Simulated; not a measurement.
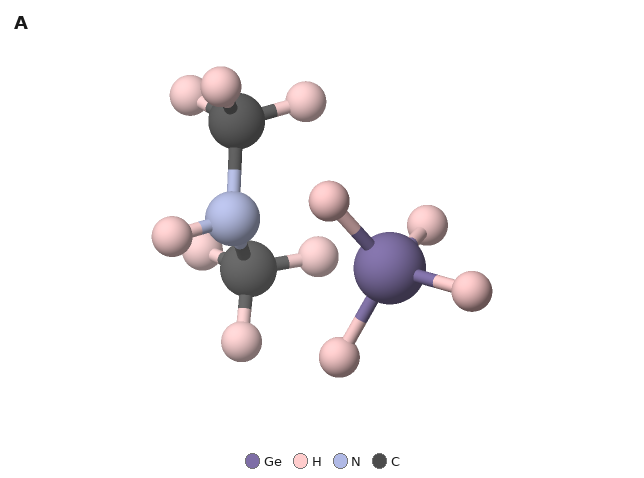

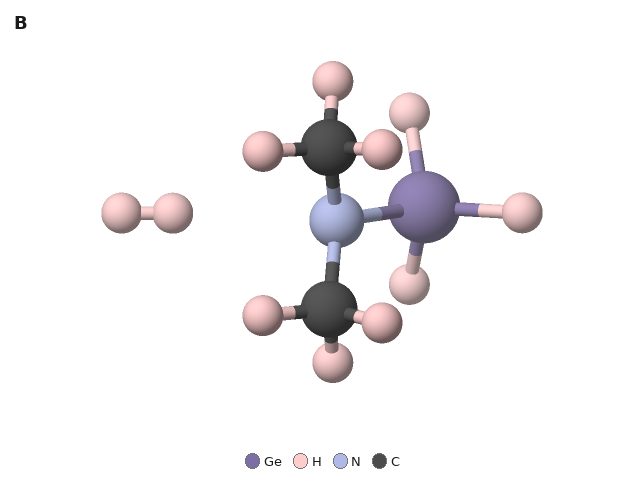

2 stationary structures of one formula. Geometries: PBE0-D4/def2-TZVP. Electronic energies: CCSD(T)/CBS (MP2 limit from def2-TZVPP and def2-QZVPP plus CCSD(T) − MP2), without zero-point energy. Each is one conformer, not always the lowest.

**Which structure is the most stable?**

A is lowest (a minimum); B lies 7.0 kcal/mol above it (a minimum).
